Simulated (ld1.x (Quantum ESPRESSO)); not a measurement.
**Nd: generating and testing a PAW potential**

Task: generate the file, and judge it by its errors in other configurations, its logarithmic derivatives, its ghosts and its cutoff.

The numbers are computed with ld1.x (Quantum ESPRESSO) 7.5 (PBE, scalar-relativistic, spin-unpolarised reference atom).

**1. The atom and the settings**

The settings as typed:

- element: neodymium (Nd, Z = 60)
- type: PAW
- frozen core: [Kr] 4d10
- valence charge: 14
- reference configuration: 4f4 5s2 5p6 5d0 6s2 6p0
- partial waves: 5s (bound): rcut 1.90, rcutus 2.10 bohr; 6s (bound): rcut 1.90, rcutus 2.10 bohr; 5p (bound): rcut 2.25, rcutus 2.70 bohr; 6p (bound, empty): rcut 2.25, rcutus 2.70 bohr; 5d (bound, empty): rcut 2.75, rcutus 3.75 bohr; 5d channel at 0.5 Ry: rcut 2.75, rcutus 3.75 bohr; 4f (bound): rcut 1.20, rcutus 1.40 bohr; 4f channel at 1.95 Ry: rcut 1.20, rcutus 1.40 bohr
- local potential: all-electron potential smoothed inside 2.20 bohr (lloc = -1)
- core correction: Bessel-smoothed model core inside 0.75 bohr
- augmentation charge: PSQ, inside the norm-conserving radii

An earlier all-electron run gives the scale for the radii.

All-electron outer shells of the reference configuration (PBE, scalar-relativistic, ld1.x):

```json
{"shell": "4p", "level (eV)": "-225.97", "outermost node (bohr)": "0.32", "outermost maximum (bohr)": "0.59"}
{"shell": "4d", "level (eV)": "-116.67", "outermost node (bohr)": "0.29", "outermost maximum (bohr)": "0.62"}
{"shell": "5s", "level (eV)": "-40.46", "outermost node (bohr)": "0.72", "outermost maximum (bohr)": "1.32"}
{"shell": "5p", "level (eV)": "-22.09", "outermost node (bohr)": "0.77", "outermost maximum (bohr)": "1.50"}
{"shell": "6s", "level (eV)": "-3.50", "outermost node (bohr)": "1.77", "outermost maximum (bohr)": "3.78"}
{"shell": "5d", "level (eV)": "-1.92", "outermost node (bohr)": "0.88", "outermost maximum (bohr)": "2.24"}
{"shell": "4f", "level (eV)": "-1.75", "outermost node (bohr)": "–", "outermost maximum (bohr)": "0.67"}
{"shell": "6p", "level (eV)": "-1.23", "outermost node (bohr)": "2.14", "outermost maximum (bohr)": "5.04"}
```

**2. Generation**

The input, Nd.in:

```
 &input
   title='Nd', zed=60., rel=1, dft='PBE', iswitch=3,
   config='[Xe] 4f4 5d0 6s2 6p0',
   nld=4, rlderiv=4.05, eminld=-5.0, emaxld=5.0, deld=0.02
 /
 &inputp
   pseudotype=3, lpaw=.true., tm=.true., lloc=-1, rcloc=2.20,
   nlcc=.true., new_core_ps=.true., rcore=0.75,
   which_augfun='PSQ', rmatch_augfun_nc=.true.,
   file_pseudopw='Nd.UPF', file_wfcaegen='ae.wfc', file_wfcncgen='nc.wfc', file_beta='beta', file_chi='chi', file_wfcusgen='us.wfc'
 /
8
5S  1  0   2.00   0.00  1.90  2.10  0.0
6S  2  0   2.00   0.00  1.90  2.10  0.0
5P  2  1   6.00   0.00  2.25  2.70  0.0
6P  3  1   0.00   0.00  2.25  2.70  0.0
5D  3  2   0.00   0.00  2.75  3.75  0.0
5D  3  2   0.00   0.50  2.75  3.75  0.0
4F  4  3   4.00   0.00  1.20  1.40  0.0
4F  4  3   0.00   1.95  1.20  1.40  0.0
 &test
   configts(1)='4f4 5s2 5p6 5d0 6s2 6p0'
 /
```

Launch:

```bash
$ ld1.x < Nd.in > Nd.out
```

What the program wrote to Nd.out (without the banner and most projector matrices):

```text
     Program LD1 v.7.5
     --------------------------- All-electron run ----------------------------

     Nd
     scalar relativistic calculation

     atomic number is 60.00
     dft =PBE   lsd =0 sic =0 latt =0  beta=0.20 tr2=1.0E-14
     Exchange-correlation= PBE
                           (   1   4   3   4   0   0   0)
     mesh =1257 r(mesh) = 100.04854 a.u. xmin = -7.00 dx = 0.01250
     1 Ry =  13.60569312 eV, c = 137.03599908

     n l     nl                  e(Ry)          e(Ha)          e(eV)
     1 0     1S 1( 2.00)     -3190.1189     -1595.0594    -43403.7785
     2 0     2S 1( 2.00)      -515.9784      -257.9892     -7020.2431
     2 1     2P 1( 6.00)      -461.2298      -230.6149     -6275.3515
     3 0     3S 1( 2.00)      -111.9436       -55.9718     -1523.0700
     3 1     3P 1( 6.00)       -94.6801       -47.3401     -1288.1884
     4 0     4S 1( 2.00)       -22.2614       -11.1307      -302.8824
     4 1     4P 1( 6.00)       -16.6084        -8.3042      -225.9694
     3 2     3D 1(10.00)       -70.7413       -35.3706      -962.4844
     5 0     5S 1( 2.00)        -2.9740        -1.4870       -40.4628
     5 1     5P 1( 6.00)        -1.6235        -0.8117       -22.0885
     4 2     4D 1(10.00)        -8.5754        -4.2877      -116.6739
     4 3     4F 1( 4.00)        -0.1287        -0.0644        -1.7511
     5 2     5D 1( 0.00)        -0.1409        -0.0705        -1.9173
     6 0     6S 1( 2.00)        -0.2574        -0.1287        -3.5017
     6 1     6P 1( 0.00)        -0.0905        -0.0453        -1.2318

     final scf error:  2.0E-15 reached in  33 iterations

     Etot =  -19247.976099 Ry,   -9623.988049 Ha, -261882.056035 eV

     Ekin =   20487.125564 Ry,   10243.562782 Ha,  278741.543393 eV
     Encl =  -46749.361189 Ry,  -23374.680594 Ha, -636057.462031 eV
     Eh   =    7458.516287 Ry,    3729.258143 Ha,  101478.283748 eV
     Exc  =    -444.256760 Ry,    -222.128380 Ha,   -6044.421145 eV

     normalization and overlap integrals

     s(1S/1S) =  1.000000  <r> =   0.0236  <r2> =    0.0008  r(max) =   0.0151
     s(2S/2S) =  1.000000  <r> =   0.1010  <r2> =    0.0120  r(max) =   0.0857
     s(2P/2P) =  1.000000  <r> =   0.0888  <r2> =    0.0096  r(max) =   0.0693
     s(3S/3S) =  1.000000  <r> =   0.2663  <r2> =    0.0810  r(max) =   0.2449
     s(3P/3P) =  1.000000  <r> =   0.2645  <r2> =    0.0811  r(max) =   0.2389
     s(4S/4S) =  1.000000  <r> =   0.6073  <r2> =    0.4161  r(max) =   0.5659
     s(4P/4P) =  1.000000  <r> =   0.6431  <r2> =    0.4703  r(max) =   0.5875
     s(3D/3D) =  1.000000  <r> =   0.2417  <r2> =    0.0688  r(max) =   0.1956
     s(5S/5S) =  1.000000  <r> =   1.4729  <r2> =    2.4409  r(max) =   1.3240
     s(5P/5P) =  1.000000  <r> =   1.7289  <r2> =    3.3995  r(max) =   1.5003
     s(4D/4D) =  1.000000  <r> =   0.7070  <r2> =    0.5802  r(max) =   0.6176
     s(4F/4F) =  1.000001  <r> =   1.1296  <r2> =    1.8440  r(max) =   0.6657
     s(5D/5D) =  1.000000  <r> =   3.3226  <r2> =   13.7749  r(max) =   2.2382
     s(6S/6S) =  1.000000  <r> =   4.4360  <r2> =   22.3352  r(max) =   3.7835
     s(6P/6P) =  1.000000  <r> =   6.1391  <r2> =   43.2793  r(max) =   5.0438

     ------------------------ End of All-electron run ------------------------

     --------------------- Generating PAW atomic setup --------------------

      Generating local potential from pseudized AE potential:
      Matching radius rcloc =   2.2000

      Local pseudo, rcloc= 2.183 Estimated cut-off energy=     5.27 Ry

      Computing core charge for nlcc:

       r > 0.75 : true rho core
      Core charge pseudized with two Bessel functions
      Integrated core pseudo-charge :  26.29
      Wfc-us  5S rcutus= 2.076  Estimated cut-off energy=    12.35 Ry
      Wfc-us  6S rcutus= 2.076  Estimated cut-off energy=    23.54 Ry
      Wfc-us  5P rcutus= 2.734  Estimated cut-off energy=    11.43 Ry
      Wfc-us  6P rcutus= 2.734  Estimated cut-off energy=    21.08 Ry
      Wfc-us  5D rcutus= 3.784  Estimated cut-off energy=     8.02 Ry
      Wfc-us  5D rcutus= 3.784  Estimated cut-off energy=    14.34 Ry
      Wfc-us  4F rcutus= 1.392  Estimated cut-off energy=    81.20 Ry
      Wfc-us  4F rcutus= 1.392  Estimated cut-off energy=   127.40 Ry

     Required augmentation: PSQ   radius:    3.750000

     Q pseudized with Bessel functions
     Expected ecutrho=     408.3908 due to l1=  3   l2=  3

     Estimated PAW energy = -536.963303 Ryd

     The PAW screened D coefficients
     6.51098     2.07245     0.00000     0.00000     0.00000     0.00000
     0.00000     0.00000
     2.07245     0.66264     0.00000     0.00000     0.00000     0.00000
     0.00000     0.00000
     0.00000     0.00000     0.32824     0.57379     0.00000     0.00000
     0.00000     0.00000
     0.00000     0.00000     0.57379     0.24415     0.00000     0.00000
     0.00000     0.00000
     0.00000     0.00000     0.00000     0.00000    -0.04973     0.11893
     0.00000     0.00000
     0.00000     0.00000     0.00000     0.00000     0.11893     0.03439
     0.00000     0.00000
     0.00000     0.00000     0.00000     0.00000     0.00000     0.00000
    -3.40200    -2.25946
     0.00000     0.00000     0.00000     0.00000     0.00000     0.00000
    -2.25946    -2.25582

     The PAW descreened D coefficients (US)
    -0.30396    -0.26796     0.00000     0.00000     0.00000     0.00000
     0.00000     0.00000
    -0.26796    -0.12027     0.00000     0.00000     0.00000     0.00000
     0.00000     0.00000
     0.00000     0.00000     0.63942    -0.15795     0.00000     0.00000
     0.00000     0.00000
     0.00000     0.00000    -0.15795    -0.52379     0.00000     0.00000
     0.00000     0.00000
     0.00000     0.00000     0.00000     0.00000     0.54280     0.64475
     0.00000     0.00000
     0.00000     0.00000     0.00000     0.00000     0.64475     0.15593
     0.00000     0.00000
     0.00000     0.00000     0.00000     0.00000     0.00000     0.00000
     0.22904    -0.06152
     0.00000     0.00000     0.00000     0.00000     0.00000     0.00000
    -0.06152    -1.02530

     ------------------- End of pseudopotential generation -------------------

     [... the all-electron block is printed once more ...]


     Computing logarithmic derivative in   4.05287
     Computing logarithmic derivative in   4.05287
     Computing the partial wave expansion
     R is outside the sphere for l=    0 j= 0.00
     R is outside the sphere for l=    0 j= 0.00
     R is outside the sphere for l=    1 j= 0.00
     R is outside the sphere for l=    1 j= 0.00
     R is outside the sphere for l=    2 j= 0.00
     R is outside the sphere for l=    2 j= 0.00
     R is outside the sphere for l=    3 j= 0.00
     R is outside the sphere for l=    3 j= 0.00

     ---------------------- Testing the pseudopotential ----------------------

     Nd
     scalar relativistic calculation

     atomic number is 60.00   valence charge is 14.00
     dft = SLA  PW   PBX  PBC   lsd =0 sic =0 latt =0  beta=0.20 tr2=1.0E-14
     mesh =1257 r(mesh) = 100.04854 xmin = -7.00 dx = 0.01250

     n l     nl             e AE (Ry)        e PS (Ry)    De AE-PS (Ry)
     4 3     4F   1( 4.00)       -0.12871       -0.12880        0.00009
     1 0     5S   1( 2.00)       -2.97396       -2.97404        0.00008
     2 1     5P   1( 6.00)       -1.62347       -1.62354        0.00007
     3 2     5D   1( 0.00)       -0.14092       -0.14097        0.00005
     2 0     6S   1( 2.00)       -0.25737       -0.25740        0.00003
     3 1     6P   1( 0.00)       -0.09054       -0.09057        0.00003

     eps = 6.7E-15  iter = 11

     Etot =  -19247.976099 Ry,   -9623.988049 Ha, -261882.056035 eV
     Etotps =  -536.963306 Ry,    -268.481653 Ha,   -7305.757954 eV

     Ekin =     221.082682 Ry,     110.541341 Ha,    3007.983128 eV
     Encl =    -415.052953 Ry,    -207.526476 Ha,   -5647.083104 eV
     Ehrt =     101.263581 Ry,      50.631791 Ha,    1377.761213 eV
     Ecxc =    -444.256616 Ry,    -222.128308 Ha,   -6044.419190 eV
     (Ecc =     -89.044302 Ry,     -44.522151 Ha,   -1211.509446 eV)

     ---------------------- End of pseudopotential test ----------------------
```

Run time: 2 s. Hardware: 1 thread of Neoverse-V1, shared host. (Generation and the later configuration tests together.)

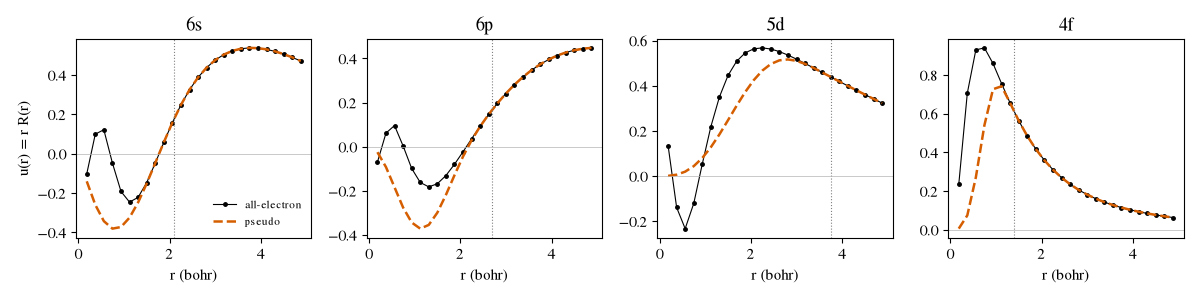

Bound waves of the atom and their pseudo partners (6s, 6p, 5d, 4f), with the matching radii dotted. The curves join 26 sampled radii, too few to resolve the innermost nodes.

**3. Configuration tests**

The input, Nd.test.in:

```
 &input
   title='Nd', zed=60., rel=1, dft='PBE', iswitch=2,
   config='[Xe] 4f4 5d0 6s2 6p0'
 /
 &test
   file_pseudo='Nd.UPF', nconf=8,
   configts(1)='4f4 5s2 5p6 5d0 6s2 6p0',
   configts(2)='4f4 5s2 5p6 5d0 6s1 6p0',
   configts(3)='4f4 5s2 5p6 5d0 6s0 6p0',
   configts(4)='4f3 5s2 5p6 5d0 6s0 6p0',
   configts(5)='4f4 5s1 5p6 5d0 6s2 6p0',
   configts(6)='4f2 5s2 5p6 5d0 6s0 6p0',
   configts(7)='4f4 5s2 5p5 5d0 6s2 6p0',
   configts(8)='4f5 5s2 5p6 5d0 6s0 6p0'
 /
```

Launch:

```bash
$ ld1.x < Nd.test.in > Nd.test.out
```

Nd.test.out, the pseudopotential blocks:

```text
     ---------------------- Testing the pseudopotential ----------------------

     Nd
     scalar relativistic calculation

     atomic number is 60.00   valence charge is 14.00
     dft =SLA  PW   PBX  PBC   lsd =0 sic =0 latt =0  beta=0.20 tr2=1.0E-14
     mesh =1257 r(mesh) = 100.04854 xmin = -7.00 dx = 0.01250

     n l     nl             e AE (Ry)        e PS (Ry)    De AE-PS (Ry)
     4 3     4F   1( 4.00)       -0.12871       -0.12880        0.00009
     1 0     5S   1( 2.00)       -2.97396       -2.97404        0.00008
     2 1     5P   1( 6.00)       -1.62347       -1.62354        0.00007
     3 2     5D   1( 0.00)       -0.14092       -0.14097        0.00005
     2 0     6S   1( 2.00)       -0.25737       -0.25740        0.00003
     3 1     6P   1( 0.00)       -0.09054       -0.09057        0.00003

     eps = 5.1E-15  iter = 11

     Etot =  -19247.976098 Ry,   -9623.988049 Ha, -261882.056035 eV
     Etotps =  -536.963305 Ry,    -268.481652 Ha,   -7305.757944 eV

     Ekin =     221.082683 Ry,     110.541341 Ha,    3007.983134 eV
     Encl =    -415.052952 Ry,    -207.526476 Ha,   -5647.083098 eV
     Ehrt =     101.263581 Ry,      50.631791 Ha,    1377.761209 eV
     Ecxc =    -444.256616 Ry,    -222.128308 Ha,   -6044.419190 eV
     (Ecc =     -89.044302 Ry,     -44.522151 Ha,   -1211.509446 eV)

     ---------------------- End of pseudopotential test ----------------------

     ---------------------- Testing the pseudopotential ----------------------

     Nd
     [...]
     n l     nl             e AE (Ry)        e PS (Ry)    De AE-PS (Ry)
     4 3     4F   1( 4.00)       -0.56207       -0.56184       -0.00023
     1 0     5S   1( 2.00)       -3.41257       -3.41265        0.00008
     2 1     5P   1( 6.00)       -2.06109       -2.06117        0.00008
     3 2     5D   1( 0.00)       -0.53759       -0.53801        0.00042
     2 0     6S   1( 1.00)       -0.60255       -0.60256        0.00001
     3 1     6P   1( 0.00)       -0.38499       -0.38499       -0.00000

     eps = 9.5E-15  iter =  9

     Etot =  -19247.549946 Ry,   -9623.774973 Ha, -261876.257938 eV
     Etotps =  -536.536973 Ry,    -268.268487 Ha,   -7299.957408 eV
     dEtot_ae =       0.426152 Ry
     dEtot_ps =       0.426332 Ry,   Delta E=      -0.000179 Ry

     [...]
     ---------------------- End of pseudopotential test ----------------------

     ---------------------- Testing the pseudopotential ----------------------

     Nd
     [...]
     n l     nl             e AE (Ry)        e PS (Ry)    De AE-PS (Ry)
     4 3     4F   1( 4.00)       -1.07123       -1.07054       -0.00069
     1 0     5S   1( 2.00)       -3.92700       -3.92712        0.00012
     2 1     5P   1( 6.00)       -2.57111       -2.57125        0.00014
     3 2     5D   1( 0.00)       -0.99726       -0.99950        0.00224
     2 0     6S   1( 0.00)       -0.98448       -0.98462        0.00014
     3 1     6P   1( 0.00)       -0.70745       -0.70755        0.00010

     eps = 3.2E-15  iter = 12

     Etot =  -19246.757139 Ry,   -9623.378569 Ha, -261865.471244 eV
     Etotps =  -535.743856 Ry,    -267.871928 Ha,   -7289.166497 eV
     dEtot_ae =       1.218960 Ry
     dEtot_ps =       1.219449 Ry,   Delta E=      -0.000489 Ry

     [...]
     ---------------------- End of pseudopotential test ----------------------
```

5 tests gave no usable energy difference (4f3 5s2 5p6 5d0 6s0 6p0; 4f4 5s1 5p6 5d0 6s2 6p0; 4f2 5s2 5p6 5d0 6s0 6p0; 4f4 5s2 5p5 5d0 6s2 6p0; others); the test run stopped with "negative rho".

Excitation and ionisation energies from 4f4 5s2 5p6 5d0 6s2 6p0, with the error of the potential.

| valence configuration | charge | ΔE all-electron (eV) | error AE − PS (meV) |
| --- | --- | --- | --- |
| 4f4 5s2 5p6 5d0 6s1 6p0 | +1 | 5.798 | -2.4 |
| 4f4 5s2 5p6 5d0 6s0 6p0 | +2 | 16.585 | -6.7 |

**4. Logarithmic derivatives**

Taken from the files of the generation run. The phase is arctan(r·u′/u) with u = r·R, unwrapped, with energies in Ry. A pole is an energy at which the radial function vanishes at the test radius. The pseudo phase is shifted by a multiple of π to meet the all-electron one at the reference energy. Levels narrower than the energy grid can be missing from the poles. Left out: p, d, where the overlap operator is not positive , so their phases aren't trusted. The last column is the largest difference on the grid between −1 and +1 Ry.

```tsv
channel	radius (bohr)	reference (Ry)	poles AE	poles PS	window around the reference with phases within 0.05 rad (Ry)	largest difference near zero (rad)
s	4.05	-0.26	-2.97, 0.65, 4.48	-2.97, 0.65, 3.59	below 1.8	0.002
f	4.05	-0.13	-0.11, 1.83, 4.83	-0.11, 1.83, 4.84	the whole range	0.000
```

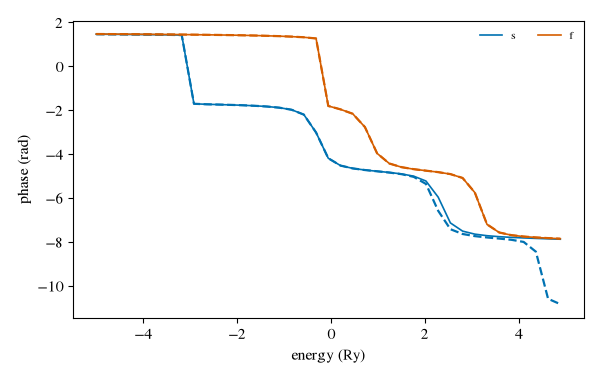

Phases by channel: all-electron solid, pseudo dashed.

**5. Plane-wave convergence, by spherical Bessel functions**

A separate test, outside the generator: the pseudo-atom's Hamiltonian at the reference potential is diagonalised in spherical Bessel functions j_l(qr) that vanish at 20 bohr, with q² up to the cutoff.

No cutoffs are read. The overlap operator is not positive in p, d (lowest eigenvalue -1.727), so the test is not defined there. The ghost test is not conclusive.

**6. Summary of results**

| quantity | value |
| --- | --- |
| cutoffs | not determined |
| bound ghosts | not determined |
| largest test error (AE − PS) | -6.7 meV, for 4f4 5s2 5p6 5d0 6s0 6p0 (5 tests unsolved) |
| largest phase difference near zero energy, channels read | 0.002 rad |
| lowest eigenvalue of the overlap (Bessel basis) | -1.727 (d) |
| density cutoff estimated by the generator | 408 Ry |

**Reading.** The overlap operator is not positive definite in p, d, so a plane-wave run would break down once the basis is large enough. The worst unpolarised test, 4f4 5s2 5p6 5d0 6s0 6p0, is off by 6.7 meV on 16.6 eV; by total energies transferability rates as good where solved. The test run broke off, so later configurations gave nothing; the verdict rests on few tests. No cutoffs are read. Ghosts could not be judged. Near zero energy the phases of the channels with partial waves that could be evaluated agree within 0.002 rad. These are tests on the free atom; a crystal test is still owed.
